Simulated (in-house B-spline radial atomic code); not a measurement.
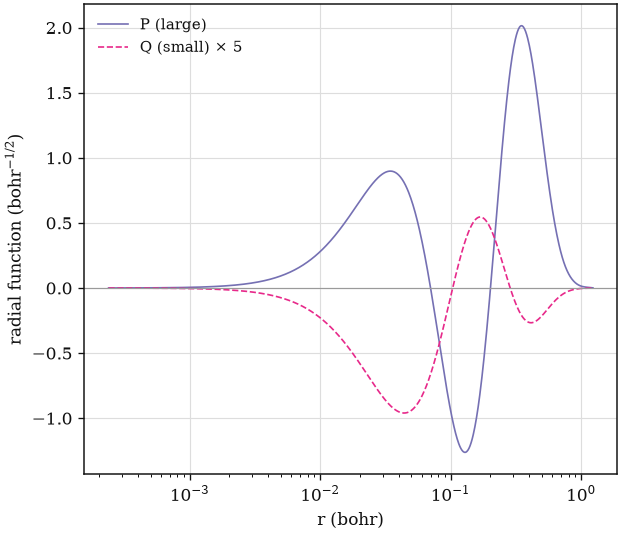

The Po⁴⁸⁺ ion; electrons: [Kr]. Level of theory: Dirac-Coulomb PBE, spherical fractional occupations, Fermi nucleus, basis-set limit. Computed with an in-house B-spline radial code.

```
Z = 84
electrons = 36.0
configuration = [Ar] 3d10 4s2 4p6
hamiltonian = dirac
method = pbe,pbe
spin_polarised = False
nucleus = fermi
rms_radius = 5.5628
mass_number = 209
atomic_mass = 208.982430361
speed_of_light = 137.035999084
```

The plot shows the large and small radial components of the 4p3/2 spinor.

> Describe it and give its main numbers.

The spinor has κ = −2: the large component has l = 1 and 2 radial nodes (r = 0.0700 and 0.202 bohr), the small one has l = 2. The small component carries 0.33 % of the norm; ⟨r⟩ = 0.352 bohr and the eigenvalue is −2712 eV.

The run behind this needed 0.66 s on one thread (processor not recorded).
